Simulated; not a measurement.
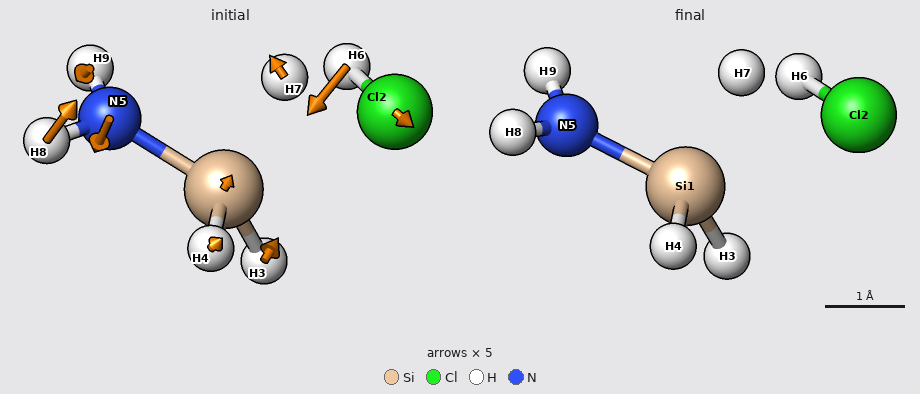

The structure of SiNH6Cl before (left) and after (right) a constrained relaxation, at one scale. The orange arrows give the displacements, magnified 5 times.

Style: ball-and-stick. Shown at a tilt.

The reaction that was planned forms Si1–H7, Cl2–H6 and breaks Si1–Cl2, H6–H7 (atoms numbered from 1 in input order).

Level of theory: RKS PBE0-D4/def2-SVP. (held fixed: the distance between atoms 1 (Si) and 7 (H), the distance between atoms 2 (Cl) and 6 (H), the distance between atoms 1 (Si) and 2 (Cl), the distance between atoms 6 (H) and 7 (H), counting from 1; force threshold 0.04 eV/Å; at most 150 steps)

**Summarise the run.**

After 6 accepted moves (7 points after the start) the energy has fallen by 14.2 kJ/mol. Largest force component left free by the constraints: 0.74 eV/Å at the start, 0.021 eV/Å at the end. The line search rejected the trial step at point 4 of the run, counted from 0. The largest move after the best rigid fit is that of H6, 0.18 Å. Largest moves by element: H 0.18 Å, N 0.15 Å, Cl 0.07 Å, Si 0.05 Å. Some distances before and after: Si1–H6 2.226 → 2.017 Å, Si1–H3 1.455 → 1.483 Å, Si1–H4 1.467 → 1.489 Å, N5–H8 1.006 → 1.013 Å. Bond angles that change, for instance: H3–Si1–N5 128.7° → 122.3°, Si1–N5–H9 123.3° → 125.3°.

Timing: the PBE0-D4/def2-SVP run behind this (9 atoms in its input) needed 15 s (wall time) on 2 threads of Arm Neoverse V1. The command was `dft run in.yaml --threads 2 --pin off --events-out ev --progress --plain --max-ram 4352MiB`. The host was shared with other jobs. The program was a development build.
